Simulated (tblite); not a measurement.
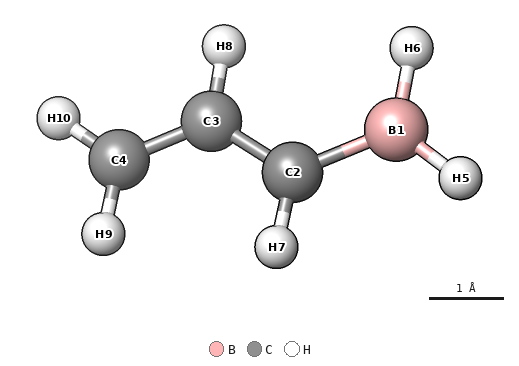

**Figure 1.** The input geometry (ball-and-stick view, seen at a tilt; atoms are numbered from 1 in the order of the input). Bond lengths as drawn: B–C 1.52 Å, B–H 1.17 Å, C–C 1.36 to 1.40 Å and C–H 1.08 to 1.09 Å.

# Frequency calculation of C$_{3}$H$_{6}$B

- system: C$_{3}$H$_{6}$B, multiplicity 2, SMILES B[CH]C=C
- method: GFN2-xTB harmonic vibrations, gas phase (tblite 0.8.0)

It belongs to a series of runs on one base structure; here: H removed from sp3 C.

**Input**
```
{"job": {"kind": "ir", "xc": "GFN2-xTB", "basis": "xTB"}, "charge": 0, "multiplicity": 2}
B      1.928548     0.118111    -0.318545
C      0.570249    -0.023800     0.356294
C     -0.657050     0.017383    -0.318359
C     -1.866321    -0.111803     0.288317
H      2.909808     0.040293     0.315844
H      1.991305     0.304362    -1.473603
H      0.491990    -0.168870     1.429431
H     -0.629335     0.160304    -1.391945
H     -1.940728    -0.256996     1.353691
H     -2.789584    -0.074329    -0.263652
```

The first line tells a small driver script what to run in tblite; the rest is the geometry in Å.

Hardware: 1 CPU thread, shared host.

Command:
```bash
OMP_NUM_THREADS=1 python <driver script> task.json out
```

**Output**
```
mode    cm-1     km/mol
  1      60.5      0.45
  2     160.4      0.03
  3     268.0      0.37
  4     473.7      0.68
  5     521.6      2.55
  6     709.0     19.80
  7     819.9     14.94
  8     826.5    133.69
  9     840.3      6.50
 10     936.0      2.53
 11     996.7     16.48
 12    1070.1      6.44
 13    1203.4     57.31
 14    1254.7      4.00
 15    1268.7     23.03
 16    1316.3     38.24
 17    1424.2     26.21
 18    1511.6      4.60
 19    2621.3    160.96
 20    2650.4    171.19
 21    3022.1     40.67
 22    3051.7     46.22
 23    3097.7     12.96
 24    3133.6     36.80
```

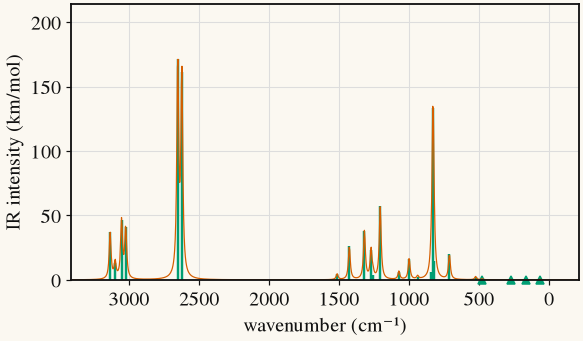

**Figure 2.** Harmonic infrared spectrum, unscaled: sticks (degenerate modes added up, dark ones marked on the axis) with a Lorentzian envelope of 16 cm⁻¹ full width, scaled to the tallest stick. 24 modes from 60 to 3134 cm⁻¹, none imaginary. The strongest line is at 2650 cm⁻¹ (171 km/mol).

**Key numbers**

- outcome: converged
- total energy: −288.8998 eV
- zero-point energy: 47.5160 kcal/mol
- peak memory: 0.18 GiB

The GFN2-xTB harmonic vibrations run behind this (10 atoms in its input) took 0.19 s of wall time on one thread of Intel Xeon Platinum 8259CL. The machine was shared with other jobs, which can slow a run.
